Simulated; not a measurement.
# Dielectric response of CaF2 (111) films, part 5 of 6

How well do thin fluorite CaF2 (111) films screen a perpendicular field?

Plane-wave DFT, PBE, built-in PAW (the session's first sound run).

So far, equivalent conductor thickness p/(ε₀AE) (Å): step 6 (response with the atoms held, 6 atoms, units 2) 3.75; step 14 (9 atoms, units 3) 5.55; step 19 (12 atoms, units 4) 7.34; step 22 (12 atoms, units 4, ions relaxed) 12.0; step 27 (15 atoms, units 5) 9.14.

### 30. Response with the atoms relaxed, 15 atoms, units 5

This step: plane-wave DFT, PBE, built-in PAW; response to a field along the normal, atoms relaxed.

Local field over the applied field, running mean. From the potentials at -0.05 and 0.05 V/Å; running mean over 3.152 Å, taken twice. The local field over applied field by z:

| z (Å) | local field over applied field |
| --- | --- |
| 4 | 0.988 |
| 5 | 0.986 |
| 6 | 0.932 |
| 7 | 0.783 |
| 8 | 0.501 |
| 9 | 0.283 |
| 10 | 0.0955 |
| 11 | 0.0994 |
| 12 | 0.0861 |
| 13 | 0.108 |
| 14 | 0.110 |
| 15 | 0.110 |
| 16 | 0.107 |
| 17 | 0.110 |
| 18 | 0.109 |
| 19 | 0.110 |
| 20 | 0.0882 |
| 21 | 0.0987 |
| 22 | 0.0969 |
| 23 | 0.228 |
| 24 | 0.457 |
| 25 | 0.727 |
| 26 | 0.929 |
| 27 | 0.974 |
| 28 | 0.998 |

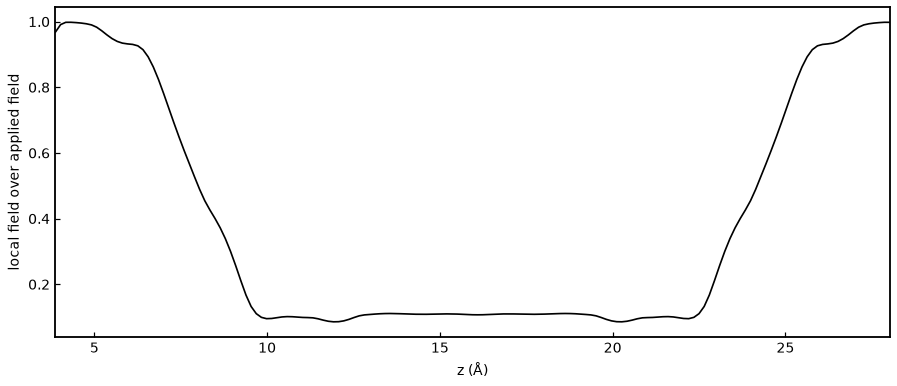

Local field over applied field against z.

The induced dipole is that of a conductor 14.87 Å thick.

### 31. Relaxing the film, 18 atoms, units 6

This step: plane-wave DFT, PBE, built-in PAW.

System of this step: CaF2 (111), 6 units. The cell holds 18 atoms: 12 F and 6 Ca. Cell: a = 3.861 Å, b = 3.861 Å, c = 35.338 Å, α = 90.0°, β = 90.0°, γ = 120.0°. It derives from CaF2 (fluorite CaF2). Vacuum lies along c.

The next thickness, treated alike, so that differences show the interior and the faces cancel.

File input.yaml:

```yaml
crystal:
  lattice:
    - [3.86080303, 0.0, 0.0]
    - [-1.93040151, 3.3435535, 0.0]
    - [0.0, 0.0, 35.3378285838]
  atoms:
    - { symbol: F, position: [0.66666667, 0.33333333, 0.2546845791] }
    - { symbol: Ca, position: [0.33333333, 0.66666667, 0.276985981] }
    - { symbol: F, position: [0.0, 0.0, 0.2992873829] }
    - { symbol: F, position: [0.33333333, 0.66666667, 0.3438901867] }
    - { symbol: Ca, position: [0.0, 0.0, 0.3661915886] }
    - { symbol: F, position: [0.66666667, 0.33333333, 0.3884929905] }
    - { symbol: F, position: [0.0, 0.0, 0.4330957943] }
    - { symbol: Ca, position: [0.66666667, 0.33333333, 0.4553971962] }
    - { symbol: F, position: [0.33333333, 0.66666667, 0.4776985981] }
    - { symbol: F, position: [0.66666667, 0.33333333, 0.5223014019] }
    - { symbol: Ca, position: [0.33333333, 0.66666667, 0.5446028038] }
    - { symbol: F, position: [0.0, 0.0, 0.5669042057] }
    - { symbol: F, position: [0.33333333, 0.66666667, 0.6115070095] }
    - { symbol: Ca, position: [0.0, 0.0, 0.6338084114] }
    - { symbol: F, position: [0.66666667, 0.33333333, 0.6561098133] }
    - { symbol: F, position: [0.0, 0.0, 0.7007126171] }
    - { symbol: Ca, position: [0.66666667, 0.33333333, 0.723014019] }
    - { symbol: F, position: [0.33333333, 0.66666667, 0.7453154209] }
kpoints:
  mp_grid: { grid: [12, 12, 1] }
hamiltonian:
  xc: pbe
scf:
  occupations: { method: fixed }
  convergence: { dr2_threshold: 1.0e-09 }
efield:
  axis: 3
  dipole_correction: true
  ramp_position: 0.97
  ramp_width: 0.06
relax:
  f_tol: 0.003
  max_steps: 100
output:
  write_potential: true
  write_density: true
  volumetric_format: npy
```

On the command line:

```console
dft run input.yaml --threads 4 --pin off --max-ram 16384MiB --backend cpu --events-out ev --progress --plain --runs-dir out
```

Numbers of over 12 decimals in the logs are rounded to 6 here.

Output:

```text
[...]
Crystal: 18 atoms, lattice volume = 456.169 Å³
Basis set: ecut = 420 eV, 8975 PW (Γ), exchange–correlation on 54×54×480 points (8 copies of the dense FFT grid, shifted against one another)
Bands: 90, of which v1, the nominal top of the filled ones, is band 72 counted from 1 (71 counted from 0)
Symmetry: 6 space group operations
[...]
- { symbol: Ca, position: [0.333333, 0.666667, 0.545456] }
    - { symbol: F, position: [0, 0, 0.568357] }
    - { symbol: F, position: [0.333333, 0.666667, 0.613494] }
    - { symbol: Ca, position: [0, 0, 0.636401] }
    - { symbol: F, position: [0.666667, 0.333333, 0.659437] }
    - { symbol: F, position: [0, 0, 0.703910] }
    - { symbol: Ca, position: [0.666667, 0.333333, 0.726904] }
    - { symbol: F, position: [0.333333, 0.666667, 0.750353] }
[key lines of the parts left out:]
SCF converged after 5 iterations
Free energy (F): -20638.290709 eV
Fermi energy:    -1.948414 eV
Dipole field:    D = 0.000000 V/Å  (p = 0.000000 e·Å, saw-weighted, corrected)
Work function:   Φ+ = 8.1519 eV   Φ− = 8.1520 eV
```

Run time: 1.9 min. Hardware: 4 threads of Arm Neoverse V1, shared host; peak memory 1.3 GiB; 7.5 min of CPU time.

Running mean over 3.152 Å of the planar mean; the ramp of the sawtooth is left out. Electron's electrostatic potential energy less the highest filled level against z:

| z (Å) | electron's electrostatic potential energy less the highest filled level (eV) |
| --- | --- |
| 4 | 8.15 |
| 6 | 8.13 |
| 8 | 4.24 |
| 10 | -0.0982 |
| 12 | -0.105 |
| 14 | -0.0287 |
| 16 | -0.226 |
| 18 | -0.0262 |
| 20 | -0.0984 |
| 22 | -0.142 |
| 24 | -0.0429 |
| 26 | 0.0887 |
| 28 | 6.65 |
| 30 | 8.15 |

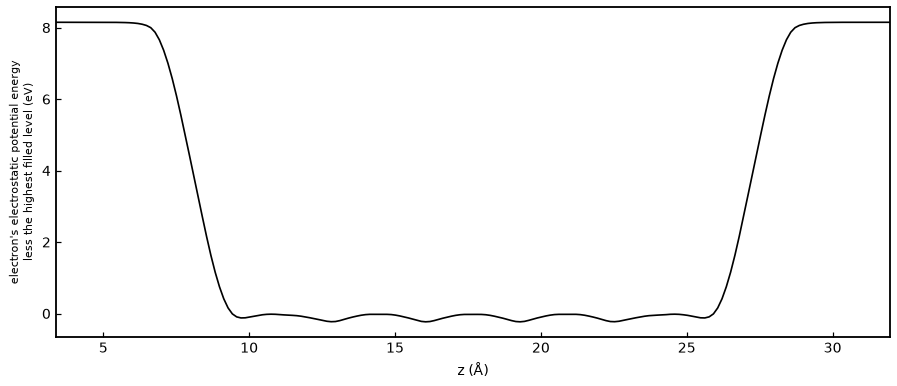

Electron's electrostatic potential energy less the highest filled level, plotted against z.

The relaxation took 6 steps and lowered the energy by 0.031 eV; the largest force on the free atoms ends at 1.7e-4 eV/Å.

The gap is 6.78 eV, with the valence edge 8.15 eV and the conduction edge 1.37 eV under the upper vacuum level.

### 32. Side by side

Times are for 4 threads of Arm Neoverse V1, shared host. Results by setting:

| no. | units | gap by band count (eV) | ionisation energy, upper face (eV) | electron affinity, upper face (eV) | time | memory (GiB) |
| --- | --- | --- | --- | --- | --- | --- |
| 1 | 2 | 6.617 | 8.105 | 1.488 | 11 s | 0.57 |
| 2 | 3 | 6.700 | 8.134 | 1.434 | 26 s | 0.73 |
| 3 | 4 | 6.744 | 8.143 | 1.400 | 45 s | 0.90 |
| 4 | 5 | 6.766 | 8.147 | 1.382 | 73 s | 1.1 |
| 5 | 6 | 6.779 | 8.152 | 1.373 | 1.9 min | 1.3 |

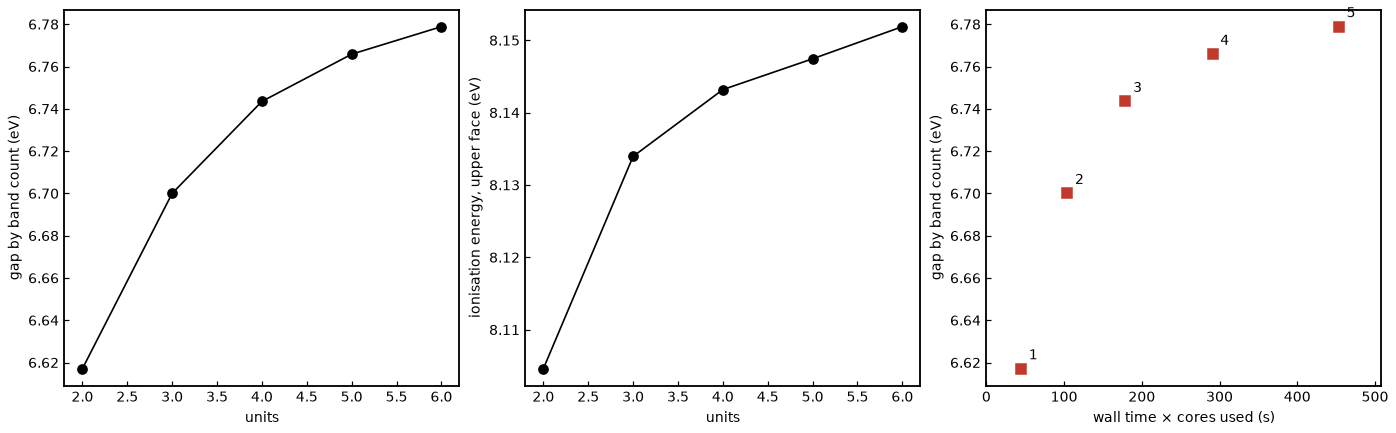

The series as plots; the last panel sets the first result against cost, with the runs numbered as in the table.

The valence density, planar mean (2) oscillates, so the rows of the table below give means over windows of 1.42 Å about each position, cut where the curve ends. Its maxima inside the range that stand out by 2 % of the span (Å: e/Å³): 9.1: 0.785, 9.8: 0.747, 10.5: 0.797, 12.2: 0.797, 12.9: 0.747, 13.6: 0.785. Its minima: 9.4: 0.702, 10.1: 0.709, 11.4: 0.156, 12.6: 0.709, 13.4: 0.702.

The runs together. Valence density, planar mean against z; means over each step:

| z (Å) | 2 (e/Å³) | 3 (e/Å³) | 4 (e/Å³) | 5 (e/Å³) | 6 (e/Å³) |
| --- | --- | --- | --- | --- | --- |
| 4.97 | 3.2e-6 | 3.7e-6 | 4.0e-6 | 4.5e-6 | 4.9e-6 |
| 6.39 | 3.3e-4 | 3.8e-4 | 4.0e-4 | 4.6e-4 | 5.1e-4 |
| 7.81 | 0.0548 | 0.0641 | 0.0716 | 0.0807 | 0.0886 |
| 9.23 | 0.687 | 0.694 | 0.702 | 0.709 | 0.715 |
| 10.65 | 0.566 | 0.553 | 0.541 | 0.529 | 0.517 |
| 12.07 | 0.563 | 0.569 | 0.582 | 0.595 | 0.607 |
| 13.49 | 0.690 | 0.689 | 0.680 | 0.669 | 0.658 |
| 14.91 | 0.0568 | 0.436 | 0.436 | 0.449 | 0.459 |
| 16.33 | 3.4e-4 | 0.735 | 0.741 | 0.742 | 0.740 |
| 17.75 | 3.3e-6 | 0.187 | 0.375 | 0.364 | 0.367 |
| 19.17 | 0 | 0.00111 | 0.737 | 0.744 | 0.745 |
| 20.59 | 0 | 1.0e-5 | 0.368 | 0.420 | 0.407 |
| 22.01 | 0 | 0 | 0.00399 | 0.700 | 0.705 |

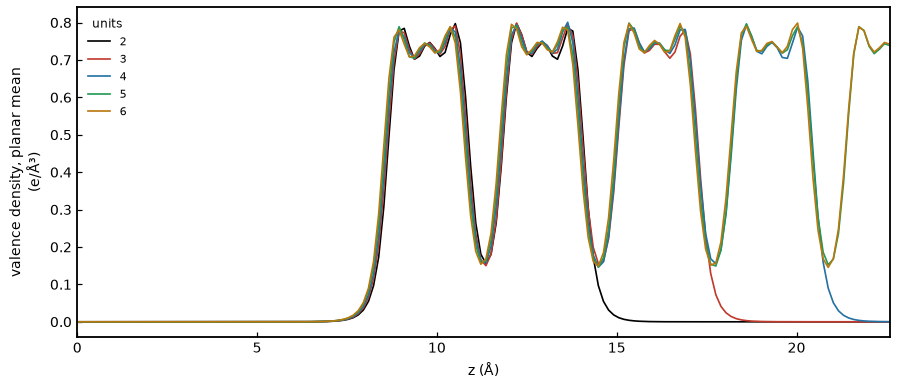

Valence density, planar mean, plotted against z.

### 33. The relaxed film, single point, 18 atoms, units 6

The next thickness, treated alike, so that differences show the interior and the faces cancel.

File input.yaml:

```yaml
crystal:
  lattice:
    - [3.8608030283, -2.9e-09, 0.0]
    - [-1.9304015116, 3.3435535029, 0.0]
    - [0.0, 0.0, 35.3378285838]
  atoms:
    - { symbol: F, position: [0.6666666667, 0.3333333333, 0.2496473835] }
    - { symbol: Ca, position: [0.3333333333, 0.6666666667, 0.2730958762] }
    - { symbol: F, position: [0.0, 0.0, 0.2960900776] }
    - { symbol: F, position: [0.3333333333, 0.6666666667, 0.3405632196] }
    - { symbol: Ca, position: [0.0, 0.0, 0.3635986168] }
    - { symbol: F, position: [0.6666666667, 0.3333333333, 0.386506081] }
    - { symbol: F, position: [0.0, 0.0, 0.4316428796] }
    - { symbol: Ca, position: [0.6666666667, 0.3333333333, 0.4545439151] }
    - { symbol: F, position: [0.3333333333, 0.6666666667, 0.4774529716] }
    - { symbol: F, position: [0.6666666667, 0.3333333333, 0.5225470275] }
    - { symbol: Ca, position: [0.3333333333, 0.6666666667, 0.5454560855] }
    - { symbol: F, position: [0.0, 0.0, 0.5683571197] }
    - { symbol: F, position: [0.3333333333, 0.6666666667, 0.6134939184] }
    - { symbol: Ca, position: [0.0, 0.0, 0.6364013838] }
    - { symbol: F, position: [0.6666666667, 0.3333333333, 0.6594367801] }
    - { symbol: F, position: [0.0, 0.0, 0.7039099224] }
    - { symbol: Ca, position: [0.6666666667, 0.3333333333, 0.7269041245] }
    - { symbol: F, position: [0.3333333333, 0.6666666667, 0.750352617] }
kpoints:
  mp_grid: { grid: [12, 12, 1] }
hamiltonian:
  xc: pbe
scf:
  occupations: { method: fixed }
  convergence: { dr2_threshold: 1.0e-09 }
efield:
  axis: 3
  dipole_correction: true
  ramp_position: 0.97
  ramp_width: 0.06
output:
  eigenvalues: true
  dos: { projected: true, e_range: [-7, 7] }
  write_potential: true
  write_density: true
  volumetric_format: npy
checkpoint:
  write: end6.run
  compress: false
  write_wavefunctions: false
```

Output:

```text
[...]
Crystal: 18 atoms, lattice volume = 456.169 Å³
Basis set: ecut = 420 eV, 8975 PW (Γ)
Bands: 90, of which v1, the nominal top of the filled ones, is band 72 counted from 1 (71 counted from 0)
Symmetry: 6 space group operations
k-points: 19 of 144 (time reversal used)
[...]
k-point 1: bands = [... 68 lower, -2.1747, -2.1746, -2.1716, -2.1669, 4.9499, 4.9676, 5.5796, 6.0606, ... 14 higher]
  k-point 2: bands = [... 68 lower, -2.1938, -2.1830, -2.1341, -2.1312, 5.2696, 5.2785, 5.9706, 6.3528, ... 14 higher]
  k-point 18: bands = [... 68 lower, -2.1781, -2.1781, -2.0036, -2.0036, 6.4490, 6.4490, 6.4679, 6.4862, ... 14 higher]
[key lines of the parts left out:]
SCF converged after 9 iterations
Free energy (F): -20638.291518 eV
Fermi energy:    -1.948286 eV
Dipole field:    D = 0.000000 V/Å  (p = 0.000000 e·Å, saw-weighted, corrected)
Work function:   Φ+ = 8.1520 eV   Φ− = 8.1521 eV
```

Wall time 35 s (4 threads); peak memory 1.5 GiB.

Running mean over 3.152 Å of the planar mean; the ramp of the sawtooth is left out. Table of electron's electrostatic potential energy less the highest filled level by z:

| z (Å) | electron's electrostatic potential energy less the highest filled level (eV) |
| --- | --- |
| 4 | 8.15 |
| 6 | 8.13 |
| 8 | 4.24 |
| 10 | -0.0983 |
| 12 | -0.105 |
| 14 | -0.0292 |
| 16 | -0.227 |
| 18 | -0.0269 |
| 20 | -0.0991 |
| 22 | -0.143 |
| 24 | -0.0431 |
| 26 | 0.0887 |
| 28 | 6.65 |
| 30 | 8.15 |

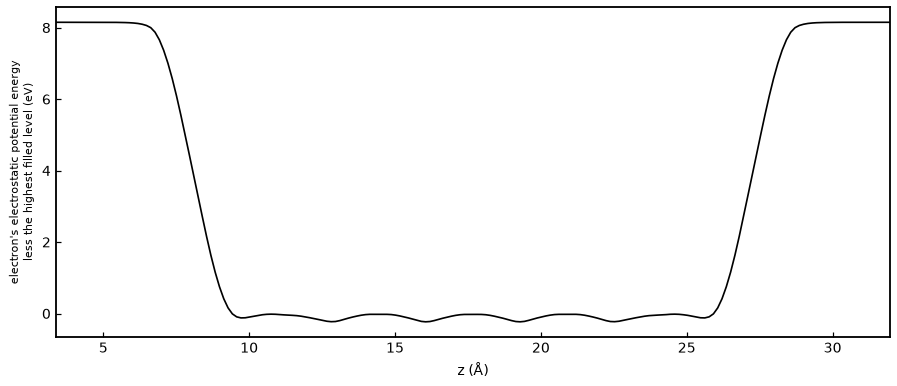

Electron's electrostatic potential energy less the highest filled level, plotted against z.

The gap is 6.78 eV, with the valence edge 8.15 eV and the conduction edge 1.37 eV under the upper vacuum level.

### 34. Single point, 18 atoms, units 6, field 0.05 V/Å

input.yaml, as its differences from that of step 33:

```diff
@@ -30,3 +30,3 @@
   occupations: { method: fixed }
-  convergence: { dr2_threshold: 1.0e-09 }
+  convergence: { dr2_threshold: 1.0e-10 }
 efield:
@@ -36,5 +36,4 @@
   ramp_width: 0.06
+  amplitude: 0.05
 output:
-  eigenvalues: true
-  dos: { projected: true, e_range: [-7, 7] }
   write_potential: true
@@ -42,5 +41 @@
   volumetric_format: npy
-checkpoint:
-  write: end6.run
-  compress: false
-  write_wavefunctions: false
```

Output:

```text
[...]
Crystal: 18 atoms, lattice volume = 456.169 Å³
Basis set: ecut = 420 eV, 8975 PW (Γ)
Bands: 90, of which v1, the nominal top of the filled ones, is band 72 counted from 1 (71 counted from 0)
Symmetry: 6 space group operations
k-points: 19 of 144 (time reversal used)
[...]
k-point 0: bands = [... 68 lower, -2.3110, -2.0444, -1.9897, -1.9897, 4.6161, 5.0553, 5.4258, 5.9063, ... 14 higher]
  k-point 1: bands = [... 68 lower, -2.2988, -2.0262, -1.9986, -1.9946, 4.7286, 5.1774, 5.5650, 6.0189, ... 14 higher]
  k-point 2: bands = [... 68 lower, -2.2804, -2.0284, -2.0253, -1.9494, 5.0366, 5.5036, 5.9508, 6.3174, ... 14 higher]
  k-point 18: bands = [... 68 lower, -2.1782, -2.0607, -2.0094, -1.8218, 6.3395, 6.3749, 6.4667, 6.5260, ... 14 higher]
[key lines of the parts left out:]
SCF converged after 13 iterations
Free energy (F): -20638.292493 eV
Fermi energy:    -1.776418 eV
Dipole field:    D = 0.015464 V/Å  (p = 0.038983 e·Å, saw-weighted, corrected)
```

The job ended after 39 s (4 threads; peak memory 1.5 GiB).

The dipole is 0.0390 e·Å, and the gap on the mesh 6.392 eV.

### 35. Single point, 18 atoms, units 6, field -0.05 V/Å

input.yaml, as its differences from that of step 34:

```diff
@@ -36,3 +36,3 @@
   ramp_width: 0.06
-  amplitude: 0.05
+  amplitude: -0.05
 output:
```

Output:

```text
[...]
Crystal: 18 atoms, lattice volume = 456.169 Å³
Basis set: ecut = 420 eV, 8975 PW (Γ)
Bands: 90, of which v1, the nominal top of the filled ones, is band 72 counted from 1 (71 counted from 0)
Symmetry: 6 space group operations
k-points: 19 of 144 (time reversal used)
[...]
k-point 0: bands = [... 68 lower, -2.3110, -2.0444, -1.9897, -1.9897, 4.6160, 5.0553, 5.4258, 5.9063, ... 14 higher]
  k-point 1: bands = [... 68 lower, -2.2988, -2.0262, -1.9986, -1.9946, 4.7286, 5.1774, 5.5650, 6.0189, ... 14 higher]
  k-point 2: bands = [... 68 lower, -2.2804, -2.0284, -2.0253, -1.9494, 5.0366, 5.5036, 5.9508, 6.3174, ... 14 higher]
  k-point 18: bands = [... 68 lower, -2.1782, -2.0607, -2.0094, -1.8218, 6.3395, 6.3749, 6.4667, 6.5260, ... 14 higher]
[key lines of the parts left out:]
SCF converged after 13 iterations
Free energy (F): -20638.292493 eV
Fermi energy:    -1.776417 eV
Dipole field:    D = -0.015463 V/Å  (p = -0.038983 e·Å, saw-weighted, corrected)
```

It took 39 s on 4 threads; peak memory 1.5 GiB.

The dipole is -0.0390 e·Å, and the gap on the mesh 6.392 eV.

### 36. Response with the atoms held, 18 atoms, units 6

This step: plane-wave DFT, PBE, built-in PAW; response to a field along the normal, atoms held.

Local field over the applied field, running mean. From the potentials at -0.05 and 0.05 V/Å; running mean over 3.152 Å, taken twice. Local field over applied field against z:

| z (Å) | local field over applied field |
| --- | --- |
| 4 | 0.967 |
| 6 | 0.953 |
| 8 | 0.709 |
| 10 | 0.473 |
| 12 | 0.438 |
| 14 | 0.441 |
| 16 | 0.442 |
| 18 | 0.442 |
| 20 | 0.442 |
| 22 | 0.440 |
| 24 | 0.438 |
| 26 | 0.526 |
| 28 | 0.810 |
| 30 | 0.984 |

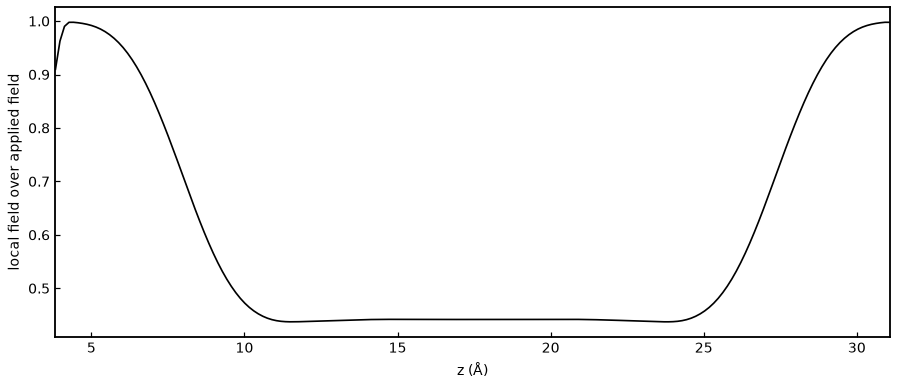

Local field over applied field, plotted against z.

The induced dipole is that of a conductor 10.93 Å thick.

### 37. Electronic ε from the series

This step: plane-wave DFT, PBE, built-in PAW; permittivity from the thickness series, atoms held.

Each added layer adds t(1 − 1/ε) to the dipole term, so the slope against thickness gives ε without a choice of where the film ends.

Numbers from this step:

| Quantity | Value |
| --- | --- |
| slope | 0.5582 |
| intercept of the fit | 1.051 Å |
| ε of the interior | 2.263 |

Table of equivalent conductor thickness by distance between the outer atoms:

| distance between the outer atoms (Å) | equivalent conductor thickness (Å) |
| --- | --- |
| 4.84 | 3.75 |
| 8.05 | 5.55 |
| 11.27 | 7.34 |
| 14.48 | 9.13 |
| 17.69 | 10.9 |

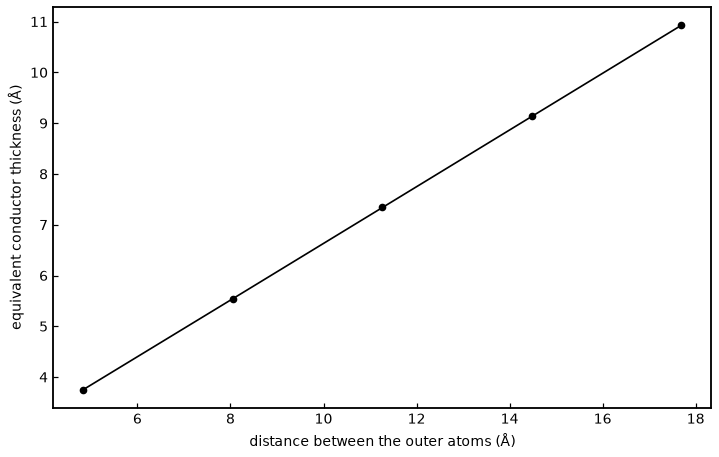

Equivalent conductor thickness against distance between the outer atoms.

By hand, from the thinnest and the thickest film: slope = (10.929 − 3.754) / (17.694 − 4.838) = 0.558, so ε = 1/(1 − 0.558) = 2.26.

### 38. Static ε from the series

This step: plane-wave DFT, PBE, built-in PAW; permittivity from the thickness series, atoms relaxed.

The same fit for the relaxed films. The nearer its slope lies to 1, the more ε hangs on small errors.

Numbers from this step:

* slope: 0.8906
* intercept of the fit: 1.975 Å
* ε of the interior: 9.143

Table of equivalent conductor thickness by distance between the outer atoms:

| distance between the outer atoms (Å) | equivalent conductor thickness (Å) |
| --- | --- |
| 4.84 | 6.29 |
| 11.27 | 12.0 |
| 14.48 | 14.9 |

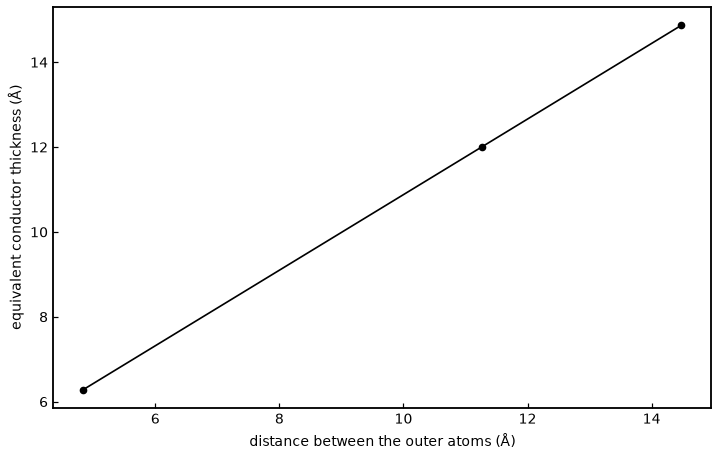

Equivalent conductor thickness against distance between the outer atoms.

By hand, from the thinnest and the thickest film: slope = (14.872 − 6.286) / (14.481 − 4.840) = 0.891, so ε = 1/(1 − 0.891) = 9.14. One nm of such a film has the capacitance of 3.9/9.14 = 0.43 nm of SiO₂ (its equivalent oxide thickness).

(Continued in part 6 of 6.)

[Logs are printed without paths, hosts, clocks, repeated set-up lines and the standing remarks that a program may print on its own settings, such as how far it seeks lower states.]

[Hosts, paths, dates, database ids (printed as entryN), source tags and the programs' standing remarks are cut or masked in the printed files.]

[Maps of the electrostatic potential energy from the program leave out the sawtooth potential of an applied field or a dipole correction, so their vacuum need not be flat; planar profiles and work functions include it.]
